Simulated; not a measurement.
## Run report: MgCd$_{3}$Se$_{4}$, geometry relaxation (part 1 of 2)

- system: MgCd$_{3}$Se$_{4}$ (8 atoms in the cell)
- method: DFT PBE, scalar-relativistic, plane waves, PAW, no spin polarisation

The structure was made by a generator, so it may or may not be a known phase.

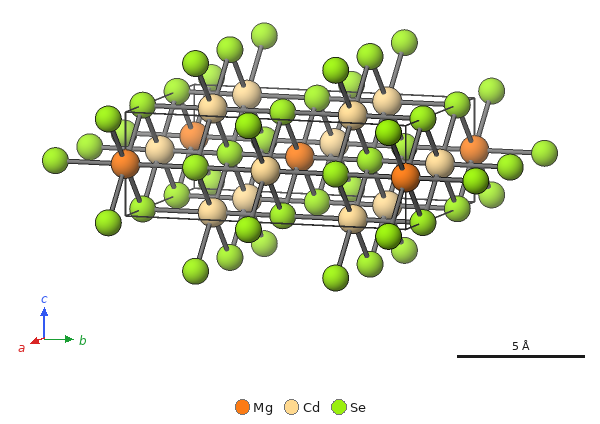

The structure as given in the input (ball-and-stick view of the cell 2 times as large as that of the calculation, set on its symmetry axes, seen slightly off an axis; bonded neighbours outside the cell are drawn too). Near neighbours in the crystal (not all of them lie inside the picture): Mg has 6 Se at 2.93 Å; Cd has 6 Se at 2.93 Å; Se has 4 Cd at 2.93 Å and 2 Mg at 2.93 Å; Se has 5 Cd at 2.93 Å and 1 Mg at 2.93 Å.

Input
```yaml
crystal:
  lattice:
    - [4.14905936, -5.86765602, 0.0]
    - [4.14905936, 5.86765602, 0.0]
    - [0.0, 0.0, 4.14905936]
  atoms:
    - { symbol: Mg, position: [0.0, 0.0, 0.5] }
    - { symbol: Cd, position: [0.0, 0.5, 0.0] }
    - { symbol: Cd, position: [0.5, 0.0, 0.0] }
    - { symbol: Cd, position: [0.5, 0.5, 0.5] }
    - { symbol: Se, position: [0.75, 0.75, 0.0] }
    - { symbol: Se, position: [0.25, 0.25, 0.0] }
    - { symbol: Se, position: [0.75, 0.25, 0.5] }
    - { symbol: Se, position: [0.25, 0.75, 0.5] }
basis:
  ecutwfc: 420
kpoints:
  mp_grid: { grid: [4, 4, 4] }
hamiltonian:
  xc: pbe
scf:
  occupations: { method: gaussian, width: 0.1 }
  lower_state_search: "off"
output:
  forces: true
  stress: true
  eigenvalues: true
relax:
  adjacent_minimum: "off"
  f_tol: 0.04
  max_steps: 70
  cell: { stress_tol: 0.4 }
```

Launch command:
```bash
dft run input.yaml --threads 1 --pin off --max-ram 2560MiB --backend cpu --events-out ev --progress --plain --runs-dir out
```

Log
```
Engine: dft, aarch64-unknown-linux-gnu
Pseudopotentials: kind: paw
Pseudopotential: Mg, paw, valence charge 10, recommended cutoff 420 eV (normal), Mg.paw
Pseudopotential: Cd, paw, valence charge 20, recommended cutoff 420 eV (normal), Cd.paw
Pseudopotential: Se, paw, valence charge 16, recommended cutoff 420 eV (normal), Se.paw
Functional definition: PBE
  parameter kappa = 0.804
  parameter beta = 0.06672455060314922
  exchange = pbe_x(kappa = kappa, mu = beta*pi^2/3)
  correlation = pbe_c(beta = beta)
Crystal: 8 atoms, lattice volume = 202.020 Å³
Basis set: ecut = 420 eV, 3903 PW (Γ), exchange–correlation on 100×100×60 points (8 copies of the dense FFT grid, shifted against one another)
Bands: 81, of which v1, the nominal top of the filled ones, is band 67 counted from 1 (66 counted from 0)
Symmetry: 8 space group operations
Space group: Cmmm (ITA 65), of the structure as read, at distance tolerance 5.9e-5 Å
k-points: 21 of 64
Non-local potential: Mg, projectors of the file, l = 0: 3, l = 1: 2, l = 2: 1
Non-local potential: Cd, projectors of the file, l = 0: 3, l = 1: 2, l = 2: 2, l = 3: 1
Non-local potential: Se, projectors of the file, l = 0: 2, l = 1: 2, l = 2: 3, l = 3: 1
PAW form: soft (Blöchl's): semilocal exchange-correlation on the pseudo side does not see the compensation charge
PAW one-centre angular grid: Mg, 110 points (default); XC on 64 Gauss nodes
PAW one-centre angular grid: Cd, 590 points (default); XC on 64 Gauss nodes
PAW one-centre angular grid: Se, 590 points (default); XC on 64 Gauss nodes
Initial density: superposition of atomic densities (neutral atoms: chi_scale 0, normalization atom), corrected by the library's trained network
Initial wavefunctions: pseudopotential atomic-orbital guess
Functional: x = pbe(κ = 0.804, μ = 0.2195149727645171), c = pbe(β = 0.06672455060314922)
SCF iter   1: F=—  HF=-48568.420804 eV  |F-HF|=—  |Δ(HF+E_count)|=         —  Δρ=8.25e-4  dr2=2.99e-3  ethr=1.77e-3  ⟨swp⟩=5.1  Hψ=5667  notcnv=0  defer=22
preconditioner: auto → LDOS  [insulator: Δε(μ)=0.310 eV  Ē_g=11.284 eV  σ=0.100 eV  W_gap=0.68  n_scr=56 (ndim 8)  ℏωp=20.6 eV  f_vac=0.036  D(μ)=1.49/eV (n_scr^D=6)  ε∞_Penn≈4.3  β→1.0]
SCF iter   2: F=—  HF=-48568.423786 eV  |F-HF|=—  |Δ(HF+E_count)|=   2.98e-3  Δρ=7.64e-4  dr2=7.50e-3  ethr=2.23e-6  ⟨swp⟩=2.8  Hψ=2878  notcnv=0  defer=46
SCF iter   3: F=—  HF=-48568.422173 eV  |F-HF|=—  |Δ(HF+E_count)|=   1.61e-3  Δρ=2.32e-4  dr2=6.17e-4  ethr=2.23e-6  ⟨swp⟩=2.0  Hψ=2163  notcnv=0  defer=46
SCF iter   4: F=—  HF=-48568.422046 eV  |F-HF|=—  |Δ(HF+E_count)|=   1.26e-4  Δρ=3.87e-5  dr2=1.12e-5  ethr=4.60e-7  ⟨swp⟩=2.0  Hψ=1797  notcnv=0  defer=46
SCF iter   5: F=—  HF=-48568.421929 eV  |F-HF|=—  |Δ(HF+E_count)|=   1.18e-4  Δρ=1.19e-5  dr2=2.20e-7  ethr=8.37e-9  ⟨swp⟩=2.0  Hψ=2825  notcnv=0  defer=46
SCF iter   6: F=-48568.421929 eV  HF=-48568.421929 eV  |F-HF|=1.29e-9  |Δ(HF+E_count)|=   5.24e-8  Δρ=2.35e-6  dr2=7.54e-9  ethr=7.46e-11  ⟨swp⟩=9.2  Hψ=8378  notcnv=0
SCF 1 converged in 6 iterations: F = -48568.421929 eV  dr2 = 7.54e-9
  greatest PAW one-centre occupation: 1.000 electrons in one spin orbital (limit 2), on the Cd atom at site 1 (counted from 0), in its partial waves of l = 0
relax step   1: F+E_penalty+E_count = -48568.42192864 eV  Δ(F+E_penalty+E_count) = +0.000e0 eV  max|allowed force component| = 2.567e-1 eV/Å  Δτ_max = 0.0000 Å  P = -4.396 GPa  Ω = 202.020 Å³  (6 SCF iters, dr2 threshold 1.00e-7 eV, accepted)
Crystal: 8 atoms, lattice volume = 175.924 Å³
Basis set: ecut = 420 eV, 3451 PW (Γ), exchange–correlation on 100×100×60 points (8 copies of the dense FFT grid, shifted against one another)
Initial density: handed on by an earlier stage of this run
Initial wavefunctions: those handed on with the density
iter 1 solved again at ethr=6.34e-5 eV; its pass at ethr=3.10e-3 eV (dr2=8.49e-2 eV) is discarded
SCF iter   1: F=—  HF=-48568.672269 eV  |F-HF|=—  |Δ(HF+E_count)|=         —  Δρ=6.83e-3  dr2=8.48e-2  ethr=6.34e-5  ⟨swp⟩=2.1  Hψ=8325  notcnv=0
preconditioner: auto → Kerker (q_TF=auto, 2.607 Å⁻¹)  [metal: Δε(μ)=0.053 eV  Ē_g=11.936 eV  σ=0.100 eV  W_gap=0.28  n_scr=56 (ndim 8)  ℏωp=22.0 eV  f_vac=0.009  D(μ)=1.17/eV (n_scr^D=4)]
SCF iter   2: F=—  HF=-48568.647321 eV  |F-HF|=—  |Δ(HF+E_count)|=   2.49e-2  Δρ=3.89e-3  dr2=3.01e-2  ethr=6.33e-5  ⟨swp⟩=2.8  Hψ=2990  notcnv=0
SCF iter   3: F=—  HF=-48568.637680 eV  |F-HF|=—  |Δ(HF+E_count)|=   9.64e-3  Δρ=1.01e-3  dr2=4.46e-3  ethr=2.25e-5  ⟨swp⟩=2.1  Hψ=2880  notcnv=0
SCF iter   4: F=—  HF=-48568.636988 eV  |F-HF|=—  |Δ(HF+E_count)|=   6.92e-4  Δρ=4.83e-4  dr2=1.16e-3  ethr=3.33e-6  ⟨swp⟩=3.0  Hψ=2980  notcnv=0
SCF iter   5: F=—  HF=-48568.636809 eV  |F-HF|=—  |Δ(HF+E_count)|=   1.80e-4  Δρ=1.71e-4  dr2=1.32e-4  ethr=8.66e-7  ⟨swp⟩=2.0  Hψ=2837  notcnv=0
SCF iter   6: F=—  HF=-48568.636700 eV  |F-HF|=—  |Δ(HF+E_count)|=   1.09e-4  Δρ=1.07e-4  dr2=3.45e-5  ethr=9.88e-8  ⟨swp⟩=2.0  Hψ=3047  notcnv=0
SCF iter   7: F=—  HF=-48568.636690 eV  |F-HF|=—  |Δ(HF+E_count)|=   1.02e-5  Δρ=3.02e-5  dr2=6.36e-6  ethr=2.57e-8  ⟨swp⟩=2.0  Hψ=2837  notcnv=0
SCF iter   8: F=—  HF=-48568.636688 eV  |F-HF|=—  |Δ(HF+E_count)|=   1.22e-6  Δρ=1.65e-5  dr2=1.46e-6  ethr=4.75e-9  ⟨swp⟩=2.0  Hψ=3043  notcnv=0
SCF iter   9: F=-48568.636688 eV  HF=-48568.636688 eV  |F-HF|=4.61e-8  |Δ(HF+E_count)|=   3.45e-7  Δρ=6.91e-6  dr2=1.30e-7  ethr=5.97e-10  ⟨swp⟩=5.9  Hψ=7177  notcnv=0
SCF 2 converged in 9 iterations: F = -48568.636688 eV  dr2 = 1.30e-7
  greatest PAW one-centre occupation: 1.000 electrons in one spin orbital (limit 2), on the Cd atom at site 2 (counted from 0), in its partial waves of l = 0
relax step   2: F+E_penalty+E_count = -48568.63668806 eV  Δ(F+E_penalty+E_count) = -2.148e-1 eV  max|allowed force component| = 1.322e-1 eV/Å  Δτ_max = 0.0812 Å  P = +3.077 GPa  Ω = 175.924 Å³  energy of the carried Pulay correction = +5.050e-3 eV  (9 SCF iters, dr2 threshold 8.00e-7 eV, accepted)
Crystal: 8 atoms, lattice volume = 185.797 Å³
Basis set: ecut = 420 eV, 3631 PW (Γ), exchange–correlation on 100×100×60 points (8 copies of the dense FFT grid, shifted against one another)
iter 1 solved again at ethr=1.07e-5 eV; its pass at ethr=3.10e-3 eV (dr2=1.44e-2 eV) is discarded
SCF iter   1: F=—  HF=-48568.718185 eV  |F-HF|=—  |Δ(HF+E_count)|=         —  Δρ=2.55e-3  dr2=1.35e-2  ethr=1.07e-5  ⟨swp⟩=1.6  Hψ=7064  notcnv=0
preconditioner: auto → LDOS  [insulator: Δε(μ)=0.341 eV  Ē_g=11.643 eV  σ=0.100 eV  W_gap=0.53  n_scr=56 (ndim 8)  ℏωp=21.5 eV  f_vac=0.027  D(μ)=1.30/eV (n_scr^D=6)  ε∞_Penn≈4.4  β→1.0]
SCF iter   2: F=—  HF=-48568.715738 eV  |F-HF|=—  |Δ(HF+E_count)|=   2.45e-3  Δρ=1.79e-3  dr2=6.79e-3  ethr=1.01e-5  ⟨swp⟩=2.1  Hψ=3341  notcnv=0
SCF iter   3: F=—  HF=-48568.713232 eV  |F-HF|=—  |Δ(HF+E_count)|=   2.51e-3  Δρ=4.92e-4  dr2=5.58e-4  ethr=5.07e-6  ⟨swp⟩=2.0  Hψ=3111  notcnv=0
SCF iter   4: F=—  HF=-48568.712987 eV  |F-HF|=—  |Δ(HF+E_count)|=   2.45e-4  Δρ=1.41e-4  dr2=1.01e-4  ethr=4.16e-7  ⟨swp⟩=2.0  Hψ=3349  notcnv=0
SCF iter   5: F=—  HF=-48568.712970 eV  |F-HF|=—  |Δ(HF+E_count)|=   1.64e-5  Δρ=6.39e-5  dr2=1.33e-5  ethr=7.54e-8  ⟨swp⟩=2.0  Hψ=1860  notcnv=0
SCF iter   6: F=-48568.712967 eV  HF=-48568.712967 eV  |F-HF|=2.20e-7  |Δ(HF+E_count)|=   3.14e-6  Δρ=1.26e-5  dr2=4.68e-7  ethr=5.97e-10  ⟨swp⟩=5.7  Hψ=8112  notcnv=0
SCF 3 converged in 6 iterations: F = -48568.712967 eV  dr2 = 4.68e-7
relax step   3: F+E_penalty+E_count = -48568.71296704 eV  Δ(F+E_penalty+E_count) = -7.628e-2 eV  max|allowed force component| = 2.491e-2 eV/Å  Δτ_max = 0.0267 Å  P = -0.491 GPa  Ω = 185.797 Å³  energy of the carried Pulay correction = +3.000e-3 eV  (6 SCF iters, dr2 threshold 8.00e-7 eV, accepted)
Crystal: 8 atoms, lattice volume = 184.375 Å³
Basis set: ecut = 420 eV, 3623 PW (Γ), exchange–correlation on 100×100×60 points (8 copies of the dense FFT grid, shifted against one another)
iter 1 solved again at ethr=4.73e-7 eV; its pass at ethr=3.10e-3 eV (dr2=6.33e-4 eV) is discarded
SCF iter   1: F=—  HF=-48568.715980 eV  |F-HF|=—  |Δ(HF+E_count)|=         —  Δρ=3.60e-4  dr2=2.68e-4  ethr=4.73e-7  ⟨swp⟩=2.0  Hψ=6699  notcnv=0
preconditioner: auto → LDOS  [insulator: Δε(μ)=0.279 eV  Ē_g=11.690 eV  σ=0.100 eV  W_gap=0.51  n_scr=56 (ndim 8)  ℏωp=21.5 eV  f_vac=0.022  D(μ)=1.26/eV (n_scr^D=6)  ε∞_Penn≈4.4  β→1.0]
SCF iter   2: F=—  HF=-48568.715971 eV  |F-HF|=—  |Δ(HF+E_count)|=   8.83e-6  Δρ=2.57e-4  dr2=1.42e-4  ethr=2.00e-7  ⟨swp⟩=2.0  Hψ=3047  notcnv=0
SCF iter   3: F=—  HF=-48568.715917 eV  |F-HF|=—  |Δ(HF+E_count)|=   5.44e-5  Δρ=6.61e-5  dr2=8.06e-6  ethr=1.06e-7  ⟨swp⟩=2.0  Hψ=3110  notcnv=0
SCF iter   4: F=—  HF=-48568.715914 eV  |F-HF|=—  |Δ(HF+E_count)|=   2.49e-6  Δρ=1.87e-5  dr2=1.11e-6  ethr=6.02e-9  ⟨swp⟩=2.0  Hψ=3096  notcnv=0
SCF iter   5: F=-48568.715914 eV  HF=-48568.715914 eV  |F-HF|=2.79e-7  |Δ(HF+E_count)|=   1.45e-7  Δρ=6.62e-6  dr2=3.23e-7  ethr=5.97e-10  ⟨swp⟩=5.7  Hψ=6352  notcnv=0
SCF 4 converged in 5 iterations: F = -48568.715914 eV  dr2 = 3.23e-7
relax step   4: F+E_penalty+E_count = -48568.71591381 eV  Δ(F+E_penalty+E_count) = -2.947e-3 eV  max|allowed force component| = 7.016e-3 eV/Å  Δτ_max = 0.0043 Å  P = -0.041 GPa  Ω = 184.375 Å³  energy of the carried Pulay correction = +3.284e-3 eV  (5 SCF iters, dr2 threshold 8.00e-7 eV, accepted)
Basis set: ecut = 420 eV, 3623 PW (Γ), exchange–correlation on 96×96×60 points (8 copies of the dense FFT grid, shifted against one another)
Initial wavefunctions: pseudopotential atomic-orbital guess (no wavefunctions were taken with the density)
iter 1 solved again at ethr=7.39e-8 eV; its pass at ethr=3.10e-3 eV (dr2=9.91e-5 eV) is discarded
SCF iter   1: F=—  HF=-48568.712417 eV  |F-HF|=—  |Δ(HF+E_count)|=         —  Δρ=1.69e-4  dr2=8.86e-6  ethr=7.39e-8  ⟨swp⟩=3.2  Hψ=9815  notcnv=0
preconditioner: auto → LDOS  [insulator: Δε(μ)=0.286 eV  Ē_g=11.689 eV  σ=0.100 eV  W_gap=0.51  n_scr=56 (ndim 8)  ℏωp=21.5 eV  f_vac=0.023  D(μ)=1.26/eV (n_scr^D=6)  ε∞_Penn≈4.4  β→1.0]
SCF iter   2: F=—  HF=-48568.712483 eV  |F-HF|=—  |Δ(HF+E_count)|=   6.59e-5  Δρ=8.34e-5  dr2=9.16e-6  ethr=6.62e-9  ⟨swp⟩=2.0  Hψ=3110  notcnv=0
SCF iter   3: F=—  HF=-48568.712480 eV  |F-HF|=—  |Δ(HF+E_count)|=   3.37e-6  Δρ=2.64e-5  dr2=2.48e-6  ethr=6.62e-9  ⟨swp⟩=2.0  Hψ=3110  notcnv=0
SCF iter   4: F=—  HF=-48568.712479 eV  |F-HF|=—  |Δ(HF+E_count)|=   5.99e-7  Δρ=8.60e-6  dr2=2.75e-7  ethr=1.85e-9  ⟨swp⟩=2.0  Hψ=2692  notcnv=0
SCF iter   5: F=—  HF=-48568.712479 eV  |F-HF|=—  |Δ(HF+E_count)|=   7.62e-8  Δρ=2.25e-6  dr2=8.04e-9  ethr=2.05e-10  ⟨swp⟩=2.0  Hψ=2158  notcnv=0
SCF iter   6: F=-48568.712479 eV  HF=-48568.712479 eV  |F-HF|=1.31e-10  |Δ(HF+E_count)|=  7.49e-10  Δρ=5.30e-7  dr2=4.51e-10  ethr=3.82e-12  ⟨swp⟩=4.3  Hψ=5451  notcnv=0
SCF 5 converged in 6 iterations: F = -48568.712479 eV  dr2 = 4.51e-10
relax step   5: F+E_penalty+E_count = -48568.71247930 eV  Δ(F+E_penalty+E_count) = +3.435e-3 eV  max|allowed force component| = 6.912e-3 eV/Å  Δτ_max = 0.0000 Å  P = -0.041 GPa  Ω = 184.375 Å³  stress off target by 1.35e-1 GPa  SCF on the basis re-selected at this cell (its energy is not comparable with the rows above)  (6 SCF iters)
```

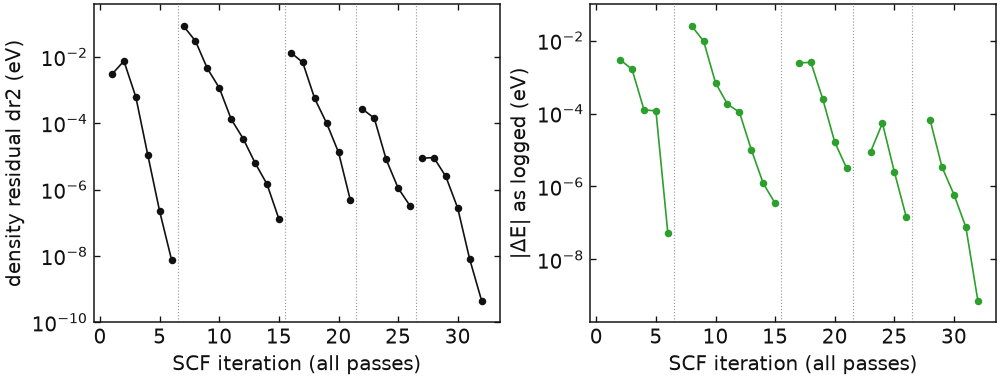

Convergence of the self-consistent field: density residual dr2 and size of the energy change against the SCF iteration. The dotted lines part the SCF passes of the relaxation: geometry steps, rejected trials and re-solves on a re-selected basis. The 5 passes take 5 to 9 iterations each, 32 in all.

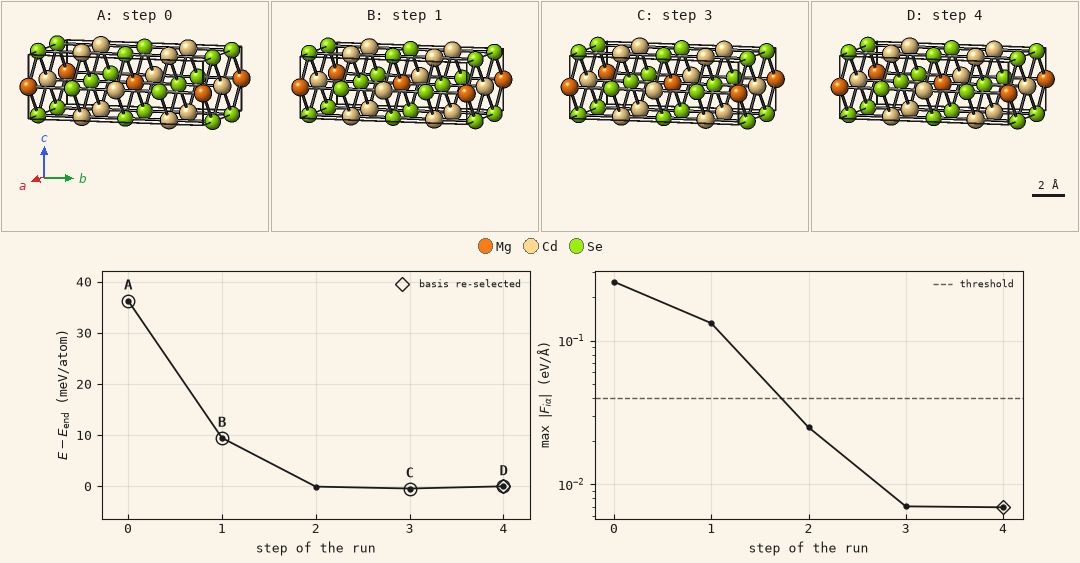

Frames of the relaxation (ball-and-stick view of the cell 2 times as large as that of the calculation, set on its symmetry axes, seen slightly off an axis) above the curves, on which the letters mark them (the first geometry is step 0 here and step 1 in the log).

Time and hardware: the PBE cell relaxation behind this (8 atoms in its input) took 2 min on one thread of Arm Neoverse V1, with a peak memory of 0.6 GiB. The host was shared with other jobs. The program was a development build.
